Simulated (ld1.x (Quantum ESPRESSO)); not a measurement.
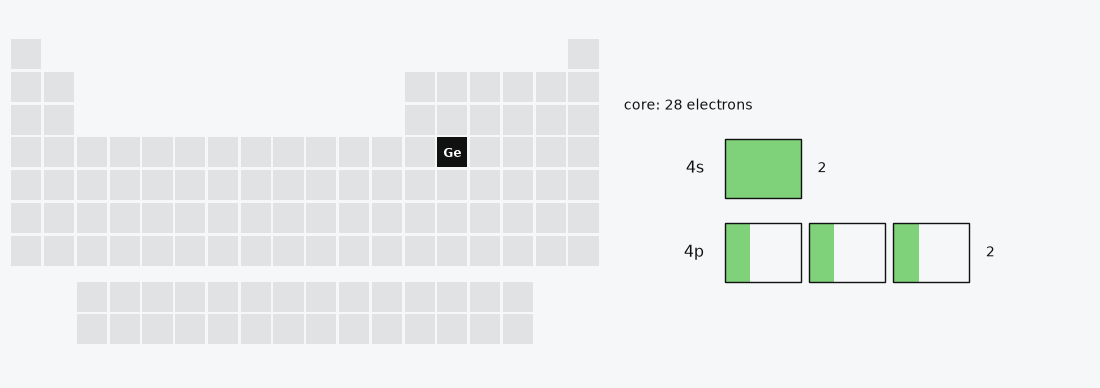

Left, the place of germanium in the periodic table; right, the valence shells of the reference configuration: a box for each of the 2l + 1 orbitals, shaded by the share of the shell that is filled, with the electron count at the right.

Pseudopotential generation: Ge (part 1 of 2)

Germanium (Ge, Z = 32), core [Ar] 3d10, reference valence 4s2 4p2, valence charge 4. Computed at this level: RRKJ potential, BLYP, scalar-relativistic, made with ld1.x (Quantum ESPRESSO) 7.5.

### The input
```
 &input
   title='Ge', zed=32., rel=1, dft='BLYP', iswitch=3,
   config='[Ar] 3d10 4s2 4p2 4d-2',
   nld=3, rlderiv=2.60, eminld=-3.0, emaxld=5.0, deld=0.02
 /
 &inputp
   pseudotype=2, tm=.false., rho0=0.02, lloc=0,
   nlcc=.true., rcore=1.25,
   file_pseudopw='Ge.UPF', file_wfcaegen='ae.wfc', file_wfcncgen='nc.wfc', file_beta='beta', file_chi='chi'
 /
3
4P  2  1   2.00   0.00  2.40  2.40  0.0
4D  3  2  -2.00   0.40  1.85  1.85  0.0
4S  1  0   2.00   0.00  1.65  1.65  0.0
 &test
   configts(1)='4s2 4p2'
 /
```

### Input of the test run
```
 &input
   title='Ge', zed=32., rel=1, dft='BLYP', iswitch=2,
   config='[Ar] 3d10 4s2 4p2 4d-2'
 /
 &test
   file_pseudo='Ge.UPF', nconf=8,
   configts(1)='4s2 4p2',
   configts(2)='4s2 4p1',
   configts(3)='4s2 4p0',
   configts(4)='4s1 4p0',
   configts(5)='4s2 4p2.3',
   configts(6)='4s1 4p3',
   configts(7)='4s0 4p4',
   configts(8)='4s2 4p1.5'
 /
```

Run as:
```bash
ld1.x < Ge.in > Ge.out
```

### The program's output
```
     Program LD1 v.7.5
     --------------------------- All-electron run ----------------------------

     Ge
     scalar relativistic calculation

     atomic number is 32.00
     dft =BLYP   lsd =0 sic =0 latt =0  beta=0.20 tr2=1.0E-14
     Exchange-correlation= BLYP
                           (   1   3   1   3   0   0   0)
     mesh =1207 r(mesh) = 100.41023 a.u. xmin = -7.00 dx = 0.01250
     1 Ry =  13.60569312 eV, c = 137.03599908

     n l     nl                  e(Ry)          e(Ha)          e(eV)
     1 0     1S 1( 2.00)      -805.8388      -402.9194    -10963.9953
     2 0     2S 1( 2.00)      -100.8396       -50.4198     -1371.9927
     2 1     2P 1( 6.00)       -88.1368       -44.0684     -1199.1620
     3 0     3S 1( 2.00)       -12.3584        -6.1792      -168.1447
     3 1     3P 1( 6.00)        -8.4801        -4.2400      -115.3776
     3 2     3D 1(10.00)        -2.1450        -1.0725       -29.1843
     4 0     4S 1( 2.00)        -0.8575        -0.4288       -11.6669
     4 1     4P 1( 2.00)        -0.2785        -0.1393        -3.7896

     final scf error:  2.9E-15 reached in  31 iterations

     Etot =   -4198.474940 Ry,   -2099.237470 Ha,  -57123.161622 eV

     Ekin =    4274.733159 Ry,    2137.366579 Ha,   58160.707541 eV
     Encl =  -10117.741792 Ry,   -5058.870896 Ha, -137658.889923 eV
     Eh   =    1804.335065 Ry,     902.167533 Ha,   24549.229192 eV
     Exc  =    -159.801372 Ry,     -79.900686 Ha,   -2174.208431 eV

     normalization and overlap integrals

     s(1S/1S) =  1.000000  <r> =   0.0470  <r2> =    0.0030  r(max) =   0.0309
     s(2S/2S) =  1.000000  <r> =   0.2101  <r2> =    0.0520  r(max) =   0.1754
     s(2P/2P) =  1.000000  <r> =   0.1837  <r2> =    0.0414  r(max) =   0.1418
     s(3S/3S) =  1.000000  <r> =   0.6243  <r2> =    0.4498  r(max) =   0.5402
     s(3P/3P) =  1.000000  <r> =   0.6471  <r2> =    0.4933  r(max) =   0.5402
     s(3D/3D) =  1.000000  <r> =   0.7372  <r2> =    0.6985  r(max) =   0.5012
     s(4S/4S) =  1.000000  <r> =   2.1086  <r2> =    5.1523  r(max) =   1.7277
     s(4P/4P) =  1.000000  <r> =   2.9147  <r2> =   10.2039  r(max) =   2.1908

     ------------------------ End of All-electron run ------------------------

     --------------------- Generating NC pseudopotential ---------------------

      Generating local pot.: lloc=0, matching radius rcloc =   1.6500

      Computing core charge for nlcc:

       r > 1.26 : true rho core
       r < 1.26 : rho core = a sin(br)/r    a=   6.39  b=   2.10

      Integrated core pseudo-charge :   5.23

      Wfc   4P  rcut= 2.421  Estimated cut-off energy=       29.79 Ry
      This function has    0 nodes for 0 < r <    2.421

      Wfc   4D  rcut= 1.839  Estimated cut-off energy=       65.31 Ry
      This function has    0 nodes for 0 < r <    1.839

     ------------------- End of pseudopotential generation -------------------

     --------------------------- All-electron run ----------------------------

     Ge
     scalar relativistic calculation

     atomic number is 32.00
     dft =BLYP   lsd =0 sic =0 latt =0  beta=0.20 tr2=1.0E-14
     Exchange-correlation= BLYP
                           (   1   3   1   3   0   0   0)
     mesh =1207 r(mesh) = 100.41023 a.u. xmin = -7.00 dx = 0.01250
     1 Ry =  13.60569312 eV, c = 137.03599908

     n l     nl                  e(Ry)          e(Ha)          e(eV)
     1 0     1S 1( 2.00)      -805.8388      -402.9194    -10963.9953
     2 0     2S 1( 2.00)      -100.8396       -50.4198     -1371.9927
     2 1     2P 1( 6.00)       -88.1368       -44.0684     -1199.1620
     3 0     3S 1( 2.00)       -12.3584        -6.1792      -168.1447
     3 1     3P 1( 6.00)        -8.4801        -4.2400      -115.3776
     3 2     3D 1(10.00)        -2.1450        -1.0725       -29.1843
     4 0     4S 1( 2.00)        -0.8575        -0.4288       -11.6669
     4 1     4P 1( 2.00)        -0.2785        -0.1393        -3.7896

     final scf error:  2.9E-15 reached in  31 iterations

     Etot =   -4198.474940 Ry,   -2099.237470 Ha,  -57123.161622 eV

     Ekin =    4274.733159 Ry,    2137.366579 Ha,   58160.707541 eV
     Encl =  -10117.741792 Ry,   -5058.870896 Ha, -137658.889923 eV
     Eh   =    1804.335065 Ry,     902.167533 Ha,   24549.229192 eV
     Exc  =    -159.801372 Ry,     -79.900686 Ha,   -2174.208431 eV

     normalization and overlap integrals

     s(1S/1S) =  1.000000  <r> =   0.0470  <r2> =    0.0030  r(max) =   0.0309
     s(2S/2S) =  1.000000  <r> =   0.2101  <r2> =    0.0520  r(max) =   0.1754
     s(2P/2P) =  1.000000  <r> =   0.1837  <r2> =    0.0414  r(max) =   0.1418
     s(3S/3S) =  1.000000  <r> =   0.6243  <r2> =    0.4498  r(max) =   0.5402
     s(3P/3P) =  1.000000  <r> =   0.6471  <r2> =    0.4933  r(max) =   0.5402
     s(3D/3D) =  1.000000  <r> =   0.7372  <r2> =    0.6985  r(max) =   0.5012
     s(4S/4S) =  1.000000  <r> =   2.1086  <r2> =    5.1523  r(max) =   1.7277
     s(4P/4P) =  1.000000  <r> =   2.9147  <r2> =   10.2039  r(max) =   2.1908

     ------------------------ End of All-electron run ------------------------

     Computing logarithmic derivative in   2.59357
     Computing logarithmic derivative in   2.59357
     Computing the partial wave expansion
       no projector for channel:   0
     R is outside the sphere for l=    1 j= 0.00
     R is outside the sphere for l=    2 j= 0.00

     ---------------------- Testing the pseudopotential ----------------------

     Ge
     scalar relativistic calculation

     atomic number is 32.00   valence charge is  4.00
     dft =BLYP   lsd =0 sic =0 latt =0  beta=0.20 tr2=1.0E-14
     mesh =1207 r(mesh) = 100.41023 xmin = -7.00 dx = 0.01250

     n l     nl             e AE (Ry)        e PS (Ry)    De AE-PS (Ry)
     1 0     4S   1( 2.00)       -0.85750       -0.85751        0.00000
     2 1     4P   1( 2.00)       -0.27853       -0.27853        0.00000

     eps = 5.3E-15  iter = 12

     Etot =   -4198.474940 Ry,   -2099.237470 Ha,  -57123.161622 eV
     Etotps =   -14.120006 Ry,      -7.060003 Ha,    -192.112469 eV

     Ekin =       2.599257 Ry,       1.299629 Ha,      35.364696 eV
     Encl =     -13.649582 Ry,      -6.824791 Ha,    -185.712029 eV
     Ehrt =       5.812370 Ry,       2.906185 Ha,      79.081325 eV
     Ecxc =      -8.917067 Ry,      -4.458534 Ha,    -121.322883 eV
     (Ecc =      -6.395952 Ry,      -3.197976 Ha,     -87.021365 eV)
     Epseu=       0.035016 Ry,       0.017508 Ha,       0.476422 eV

     ---------------------- End of pseudopotential test ----------------------
```

### Output of the test run (extracts)
```
     ---------------------- Testing the pseudopotential ----------------------

     Ge
     scalar relativistic calculation

     atomic number is 32.00   valence charge is  4.00
     dft =BLYP   lsd =0 sic =0 latt =0  beta=0.20 tr2=1.0E-14
     mesh =1207 r(mesh) = 100.41023 xmin = -7.00 dx = 0.01250

     n l     nl             e AE (Ry)        e PS (Ry)    De AE-PS (Ry)
     1 0     4S   1( 2.00)       -0.85750       -0.85751        0.00000
     2 1     4P   1( 2.00)       -0.27853       -0.27853        0.00000

     eps = 9.9E-15  iter = 10

     Etot =   -4198.474940 Ry,   -2099.237470 Ha,  -57123.161622 eV
     Etotps =   -14.120007 Ry,      -7.060003 Ha,    -192.112477 eV

     Ekin =       2.599257 Ry,       1.299628 Ha,      35.364691 eV
     Encl =     -13.649583 Ry,      -6.824791 Ha,    -185.712033 eV
     Ehrt =       5.812370 Ry,       2.906185 Ha,      79.081328 eV
     Ecxc =      -8.917068 Ry,      -4.458534 Ha,    -121.322884 eV
     (Ecc =      -6.395952 Ry,      -3.197976 Ha,     -87.021365 eV)
     Epseu=       0.035016 Ry,       0.017508 Ha,       0.476422 eV

     ---------------------- End of pseudopotential test ----------------------

     ---------------------- Testing the pseudopotential ----------------------

     Ge
     scalar relativistic calculation

     atomic number is 32.00   valence charge is  4.00
     dft =BLYP   lsd =0 sic =0 latt =0  beta=0.20 tr2=1.0E-14
     mesh =1207 r(mesh) = 100.41023 xmin = -7.00 dx = 0.01250

     n l     nl             e AE (Ry)        e PS (Ry)    De AE-PS (Ry)
     1 0     4S   1( 2.00)       -1.45757       -1.45921        0.00164
     2 1     4P   1( 1.00)       -0.82313       -0.82399        0.00085

     eps = 4.3E-15  iter =  9

     Etot =   -4197.933693 Ry,   -2098.966846 Ha,  -57115.797576 eV
     Etotps =   -13.578381 Ry,      -6.789191 Ha,    -184.743292 eV
     dEtot_ae =       0.541247 Ry
     dEtot_ps =       0.541625 Ry,   Delta E=      -0.000378 Ry

     Ekin =       2.165759 Ry,       1.082879 Ha,      29.466650 eV
     Encl =     -10.977225 Ry,      -5.488612 Ha,    -149.352751 eV
     Ehrt =       3.687241 Ry,       1.843621 Ha,      50.167475 eV
     Ecxc =      -8.475873 Ry,      -4.237937 Ha,    -115.320129 eV
     (Ecc =      -6.395952 Ry,      -3.197976 Ha,     -87.021365 eV)
     Epseu=       0.021716 Ry,       0.010858 Ha,       0.295464 eV

     ---------------------- End of pseudopotential test ----------------------

     ---------------------- Testing the pseudopotential ----------------------

     Ge
     scalar relativistic calculation

     atomic number is 32.00   valence charge is  4.00
     dft =BLYP   lsd =0 sic =0 latt =0  beta=0.20 tr2=1.0E-14
     mesh =1207 r(mesh) = 100.41023 xmin = -7.00 dx = 0.01250

     n l     nl             e AE (Ry)        e PS (Ry)    De AE-PS (Ry)
     1 0     4S   1( 2.00)       -2.15557       -2.16195        0.00638  !
     2 1     4P   1( 0.00)       -1.46241       -1.46632        0.00392

     eps = 7.8E-15  iter =  8

     Etot =   -4196.797639 Ry,   -2098.398819 Ha,  -57100.340772 eV
     Etotps =   -12.440029 Ry,      -6.220014 Ha,    -169.255215 eV
     dEtot_ae =       1.677301 Ry
     dEtot_ps =       1.679978 Ry,   Delta E=      -0.002676 Ry

     Ekin =       1.418123 Ry,       0.709061 Ha,      19.294541 eV
     Encl =      -7.772561 Ry,      -3.886280 Ha,    -105.751077 eV
     Ehrt =       1.852302 Ry,       0.926151 Ha,      25.201851 eV
     Ecxc =      -7.937893 Ry,      -3.968946 Ha,    -108.000530 eV
     (Ecc =      -6.395952 Ry,      -3.197976 Ha,     -87.021365 eV)

     ---------------------- End of pseudopotential test ----------------------

     ---------------------- Testing the pseudopotential ----------------------

     Ge
     scalar relativistic calculation

     atomic number is 32.00   valence charge is  4.00
     dft =BLYP   lsd =0 sic =0 latt =0  beta=0.20 tr2=1.0E-14
     mesh =1207 r(mesh) = 100.41023 xmin = -7.00 dx = 0.01250

     n l     nl             e AE (Ry)        e PS (Ry)    De AE-PS (Ry)
     1 0     4S   1( 1.00)       -2.99073       -3.01223        0.02150  !
     2 1     4P   1( 0.00)       -2.22818       -2.24224        0.01406  !

     eps = 5.5E-15  iter =  5

     Etot =   -4194.229048 Ry,   -2097.114524 Ha,  -57065.393320 eV
     Etotps =    -9.857929 Ry,      -4.928964 Ha,    -134.123955 eV
     dEtot_ae =       4.245892 Ry
     dEtot_ps =       4.262078 Ry,   Delta E=      -0.016186 Ry

     Ekin =       0.794718 Ry,       0.397359 Ha,      10.812683 eV
     Encl =      -3.956498 Ry,      -1.978249 Ha,     -53.830896 eV
     Ehrt =       0.486866 Ry,       0.243433 Ha,       6.624151 eV
     Ecxc =      -7.183015 Ry,      -3.591507 Ha,     -97.729893 eV
     (Ecc =      -6.395952 Ry,      -3.197976 Ha,     -87.021365 eV)

     ---------------------- End of pseudopotential test ----------------------

     ---------------------- Testing the pseudopotential ----------------------

     Ge
     scalar relativistic calculation

     atomic number is 32.00   valence charge is  4.00
     dft =BLYP   lsd =0 sic =0 latt =0  beta=0.20 tr2=1.0E-14
     mesh =1207 r(mesh) = 100.41023 xmin = -7.00 dx = 0.01250

     n l     nl             e AE (Ry)        e PS (Ry)    De AE-PS (Ry)
     1 0     4S   1( 2.00)       -0.70520       -0.70508       -0.00011
     2 1     4P   1( 2.30)       -0.14098       -0.14095       -0.00003

     eps = 5.6E-15  iter = 19

     Etot =   -4198.537485 Ry,   -2099.268742 Ha,  -57124.012585 eV
     Etotps =   -14.182555 Ry,      -7.091277 Ha,    -192.963488 eV
     dEtot_ae =      -0.062545 Ry
     dEtot_ps =      -0.062548 Ry,   Delta E=       0.000004 Ry

     Ekin =       2.666712 Ry,       1.333356 Ha,      36.282471 eV
     Encl =     -14.306979 Ry,      -7.153490 Ha,    -194.656371 eV
     Ehrt =       6.441677 Ry,       3.220839 Ha,      87.643483 eV
     Ecxc =      -9.021132 Ry,      -4.510566 Ha,    -122.738755 eV
     (Ecc =      -6.395952 Ry,      -3.197976 Ha,     -87.021365 eV)
     Epseu=       0.037167 Ry,       0.018584 Ha,       0.505685 eV

     ---------------------- End of pseudopotential test ----------------------

     ---------------------- Testing the pseudopotential ----------------------

     Ge
     scalar relativistic calculation

     atomic number is 32.00   valence charge is  4.00
     dft =BLYP   lsd =0 sic =0 latt =0  beta=0.20 tr2=1.0E-14
     mesh =1207 r(mesh) = 100.41023 xmin = -7.00 dx = 0.01250

     n l     nl             e AE (Ry)        e PS (Ry)    De AE-PS (Ry)
     1 0     4S   1( 1.00)       -0.92824       -0.93045        0.00221
     2 1     4P   1( 3.00)       -0.32718       -0.32764        0.00047

     eps = 7.5E-15  iter = 19

     Etot =   -4197.884699 Ry,   -2098.942350 Ha,  -57115.130983 eV
     Etotps =   -13.528856 Ry,      -6.764428 Ha,    -184.069470 eV
     dEtot_ae =       0.590241 Ry
     dEtot_ps =       0.591150 Ry,   Delta E=      -0.000909 Ry

     Ekin =       2.918088 Ry,       1.459044 Ha,      39.702616 eV
     Encl =     -13.305480 Ry,      -6.652740 Ha,    -181.030281 eV
     Ehrt =       5.576715 Ry,       2.788358 Ha,      75.875079 eV
     Ecxc =      -8.774650 Ry,      -4.387325 Ha,    -119.385193 eV
     (Ecc =      -6.395952 Ry,      -3.197976 Ha,     -87.021365 eV)
     Epseu=       0.056470 Ry,       0.028235 Ha,       0.768309 eV

     ---------------------- End of pseudopotential test ----------------------
```

(Continued in part 2.) Outcome of the run: generated, with a ghost state.

Timing: the calculation behind this took 1.5 s of wall time on one thread (processor not recorded).
